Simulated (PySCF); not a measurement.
**C₃H₁₂FNSi₂: density, localisation and related maps**

```yaml
atoms:
  - { symbol: C, position_ang: [2.5380, -0.7839, 0.5783] }
  - { symbol: N, position_ang: [1.2807, -0.6877, -0.1344] }
  - { symbol: C, position_ang: [0.5836, 0.5744, 0.0394] }
  - { symbol: C, position_ang: [-0.8283, 0.3723, -0.4962] }
  - { symbol: Si, position_ang: [-1.2662, -1.4240, -0.0058] }
  - { symbol: Si, position_ang: [-2.0301, 1.7006, 0.0966] }
  - { symbol: F, position_ang: [-1.3741, 3.1457, -0.2249] }
  - { symbol: H, position_ang: [2.3403, -0.7136, 1.6482] }
  - { symbol: H, position_ang: [2.9938, -1.7509, 0.3722] }
  - { symbol: H, position_ang: [3.2495, 0.0083, 0.3051] }
  - { symbol: H, position_ang: [1.4380, -0.8456, -1.1256] }
  - { symbol: H, position_ang: [1.0981, 1.4242, -0.4385] }
  - { symbol: H, position_ang: [0.5467, 0.7754, 1.1145] }
  - { symbol: H, position_ang: [-0.7896, 0.4092, -1.5899] }
  - { symbol: H, position_ang: [-2.7338, -1.5372, -0.0894] }
  - { symbol: H, position_ang: [-0.7130, -2.4036, -0.9388] }
  - { symbol: H, position_ang: [-0.8763, -1.6851, 1.3752] }
  - { symbol: H, position_ang: [-2.1882, 1.7189, 1.5438] }
  - { symbol: H, position_ang: [-3.2790, 1.7119, -0.6492] }
```

Geometry: GFN2-xTB.

Method: PBE0/def2-SVPD, SCF density, gas phase in PySCF.

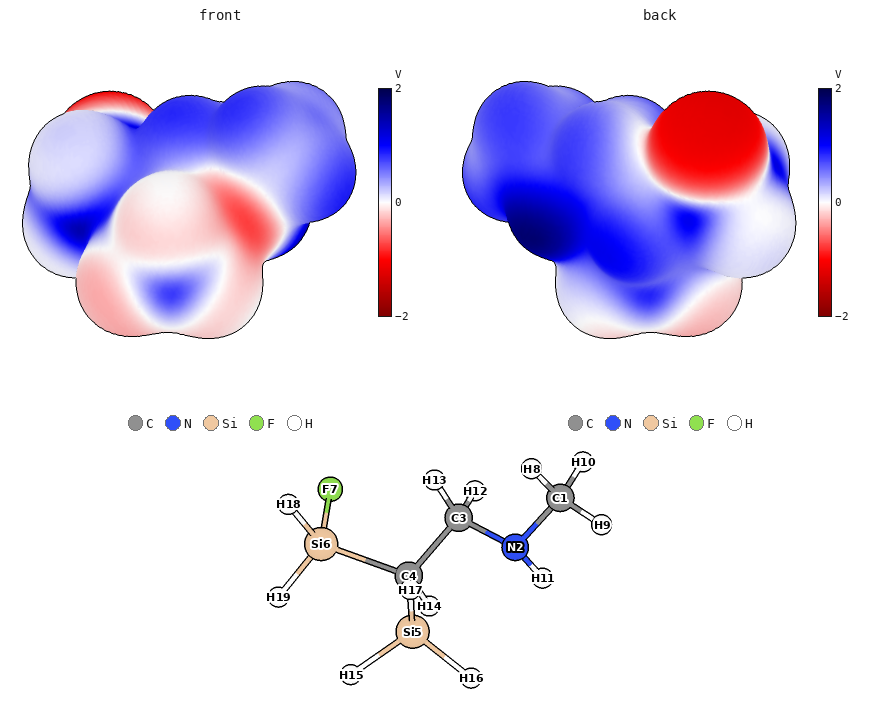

Figure 1. The molecular electrostatic potential painted on the density surface at 0.002 e/bohr³, seen from the front and from behind; the colour scale runs from red (negative) to blue (positive). The bare structure is drawn below in the same view.

### Where is the surface potential most negative and most positive?

The most negative region (about −1.2 V, or −28 kcal/mol for a unit charge) lies over F7, the most positive (about +1.7 V, or +39 kcal/mol for a unit charge) over H11.

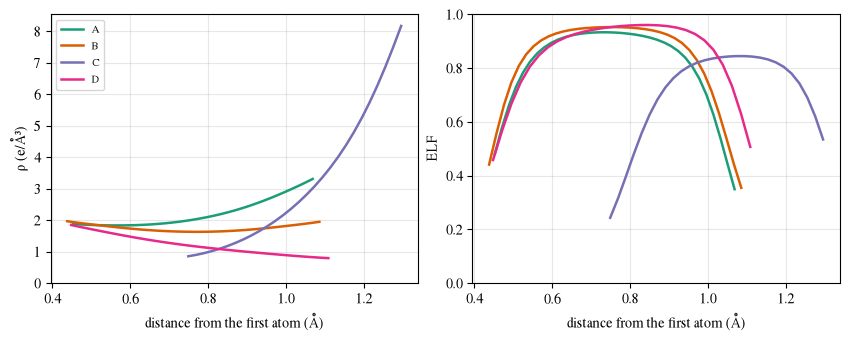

Figure 2. Total electron density and electron localisation function along straight lines between neighbouring atoms. The curves leave out the atomic cores.

### Which curve belongs to which contact (C–C, C–N, C–Si and Si–F)? The first atom named is at distance zero.

Curve A: C–N (1.45 Å): the density is about 1.9 e/Å³ at the midpoint; the ELF peaks at about 0.95 between the atoms: localised, covalent bonding. Curve B: C–C (1.52 Å): the density is about 1.6 e/Å³ at the midpoint; the ELF peaks at about 0.95 between the atoms, as expected for a covalent bond. Curve C: Si–F (1.62 Å): the density is about 1 e/Å³ at the midpoint; the ELF peaks at about 0.85 in the valence shell of F, 0.5 Å from its nucleus, and is about 0.50 at the midpoint. Curve D: C–Si (1.89 Å): ρ at the midpoint is about 0.95 e/Å³; the ELF peaks at about 0.95 between the atoms; a covalent bond.

Timing: the TDDFT PBE0/def2-SVPD run behind this (19 atoms in its input) took 1.9 min of wall time on one thread of Arm Neoverse N1, with a peak memory of 0.98 GiB. The host was shared with other jobs, which can slow a run.
